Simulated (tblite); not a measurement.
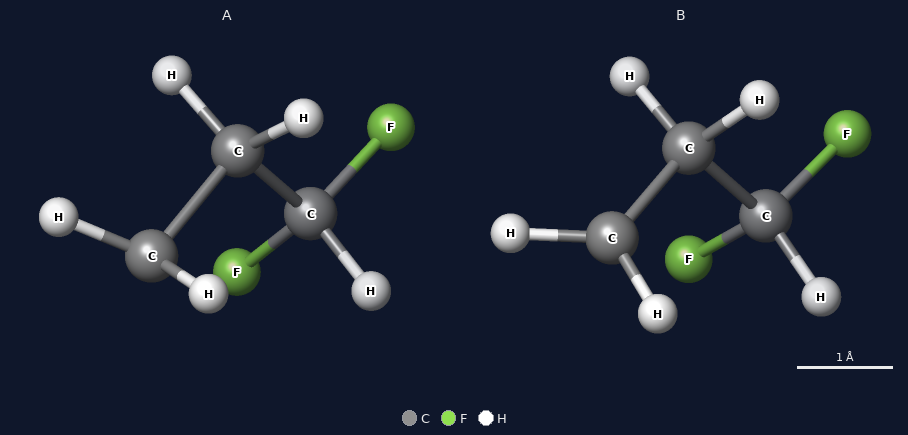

Two geometries of C3H5F2 (multiplicity 2), drawn at one scale. One is the start of a relaxation, the other its converged end. The picture is a ball-and-stick view, seen from a free direction.

Method: GFN2-xTB geometry optimisation, gas phase in tblite. 

> Which of the two is the end point?

Structure B is the relaxed one. The atom that moves furthest after the best rigid fit is a C atom (0.30 Å). By element the largest moves are C 0.30 Å, H 0.23 Å, F 0.14 Å. Some distances before and after: C–C 1.550 → 1.471 Å, C–C 1.493 → 1.536 Å, C–F 1.385 → 1.353 Å, C–H 1.123 → 1.101 Å. Among the angles between lasting bonds that change: C–C–H 103.3° → 119.9°, C–C–H 110.5° → 121.1°, C–C–H 114.7° → 108.0°. The energy falls by 14.5 kcal/mol in 50 geometry steps. Cost: 0.11 s on 1 thread of Arm Neoverse V2 (shared host).
